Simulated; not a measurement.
Single-point calculation, with input and output: SnGeF (part 1 of 3)

The run: single-point calculation of SnGeF (slab, 3 atoms in the cell). Method and program: DFT PBE+D3(BJ), scalar-relativistic, plane waves, PAW, PAW set soft_1, spin-polarised.

Figures and captions count atoms from 1; the log counts them from 0 in places.

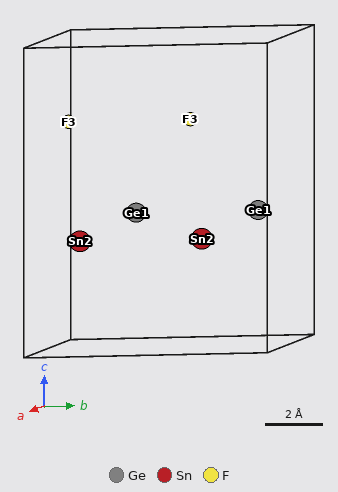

**Figure 1.** The structure as given in the input (ball-and-stick view of the 1 × 2 repeat of the cell, with the vacuum cut short, seen slightly off an axis; atoms are numbered from 1 in the order of the input). An atom can appear more than once, as a periodic image.

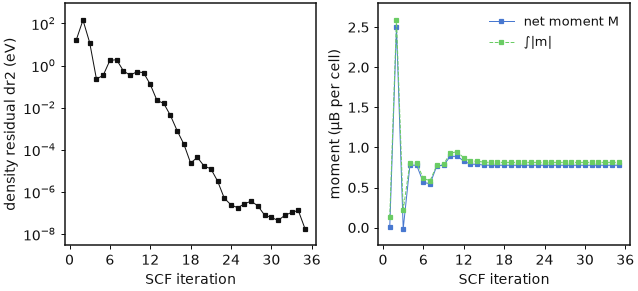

**Figure 2.** Convergence of the self-consistent field: density residual dr2 and magnetic moment against the SCF iteration. The residual falls unevenly and jumps up by a factor of two or more 2 times on the way down. The net moment goes from 0.0 to 0.8 μB per cell, with excursions between 0.0 and 2.5 on the way.

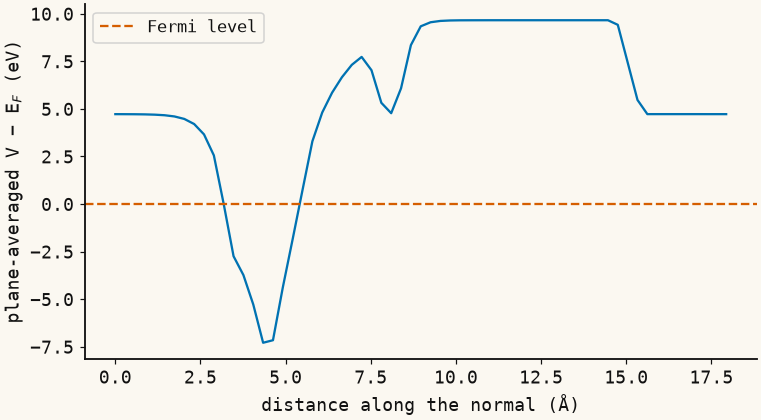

**Figure 3.** Plane average of the electrostatic potential energy of an electron across the cell, from the Fermi level. The vacuum level lies 9.66 eV above the Fermi level on the upper side and 4.72 eV on the lower.

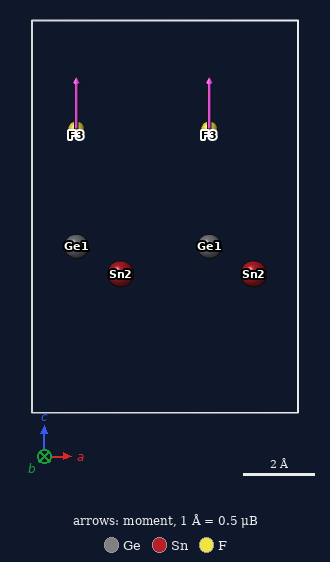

**Figure 4.** Magnetic moments of the sites as pink arrows (ball-and-stick view of the 2 × 1 repeat of the cell, with the vacuum cut short, along the b axis; atoms are numbered from 1 in the order of the input); small moments hardly show. The run is collinear, so the axis drawn is arbitrary. Site moments: F3 (0.76 μB). They are counted near the atoms and needn't add up to the moment of the cell.

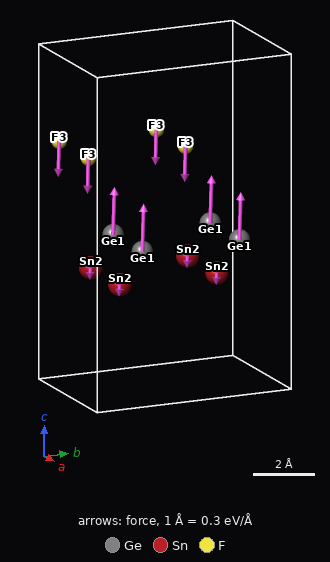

**Figure 5.** Forces on the atoms as pink arrows (ball-and-stick view of the 2 × 2 repeat of the cell, with the vacuum cut short, seen slightly off an axis; atoms are numbered from 1 in the order of the input). The largest act on Ge1 (0.47 eV/Å); F3 (0.35 eV/Å). The geometry is not a stationary point of this energy.

The input that produced these results follows, with the program's output.

## Input file
```yaml
crystal:
  lattice:
    - [4.33840657, 0.0, 0.0]
    - [-2.169203285, 3.7571703016, 0.0]
    - [0.0, 0.0, 18.077093688]
  atoms:
    - { symbol: Ge, position: [0.3333333333, 0.6666666667, 0.2642622631] }
    - { symbol: Sn, position: [0.6666666667, 0.3333333333, 0.2212745073] }
    - { symbol: F, position: [0.3333333333, 1.1111111111, 0.4468137316], spin: 1.0 }
basis:
  ecutwfc: 420
kpoints:
  mp_grid: { grid: [6, 6, 1] }
hamiltonian:
  xc: pbe
  pseudopotentials: { kind: paw, paw: { folder: soft_1 } }
  dispersion: d3bj
scf:
  occupations: { method: gaussian, width: 0.05 }
output:
  forces: true
  eigenvalues: true
  populations: true
magnetization:
  spin_polarized: true
efield:
  axis: 3
  dipole_correction: true
  ramp_width: 0.04
```

Command:
```bash
dft run input.yaml --threads 1 --pin off --max-ram 3072MiB --backend cpu --events-out ev --progress --plain --runs-dir out
```

## The program's output
```
Engine: dft, aarch64-unknown-linux-gnu
Pseudopotentials: kind: paw
Pseudopotential: Ge, paw, valence charge 14, recommended cutoff 420 eV (normal), [file]
Pseudopotential: Sn, paw, valence charge 14, recommended cutoff 420 eV (normal), [file]
Pseudopotential: F, paw, valence charge 7, recommended cutoff 420 eV (normal), [file]
Functional definition: PBE
  parameter kappa = 0.804
  parameter beta = 0.06672455060314922
  exchange = pbe_x(kappa = kappa, mu = beta*pi^2/3)
  correlation = pbe_c(beta = beta)
Crystal: 3 atoms, lattice volume = 294.659 Å³
Basis set: ecut = 420 eV, 5779 PW (Γ), exchange–correlation on 60×60×250 points (8 copies of the dense FFT grid, shifted against one another)
Bands: 22, of which v1, the nominal top of the filled ones, is band 18 counted from 1 (17 counted from 0)
Symmetry: 1 space group operations
k-points: 20 of 36 (time reversal used)
Non-local potential: Ge, projectors of the file, l = 0: 2, l = 1: 2, l = 2: 3, l = 3: 1
Non-local potential: Sn, projectors of the file, l = 0: 2, l = 1: 2, l = 2: 2, l = 3: 1
Non-local potential: F, projectors of the file, l = 0: 2, l = 1: 2, l = 2: 1
PAW form: soft (Blöchl's): semilocal exchange-correlation on the pseudo side does not see the compensation charge
PAW one-centre angular grid: Ge, 590 points (default); XC on 64 Gauss nodes
PAW one-centre angular grid: Sn, 590 points (default); XC on 64 Gauss nodes
PAW one-centre angular grid: F, 110 points (default); XC on 64 Gauss nodes
Starting moments: Σ|m| = 1 μB on 1 of 3 sites
Initial wavefunctions: pseudopotential atomic-orbital guess
Functional: x = pbe(κ = 0.804, μ = 0.2195149727645171), c = pbe(β = 0.06672455060314922)
```

Timing: the PBE+D3(BJ) single point behind this (3 atoms in its input) took 76 s of wall time on one thread of Arm Neoverse V2, with a peak memory of 0.55 GiB. The host was shared with other jobs. The program was a development build.
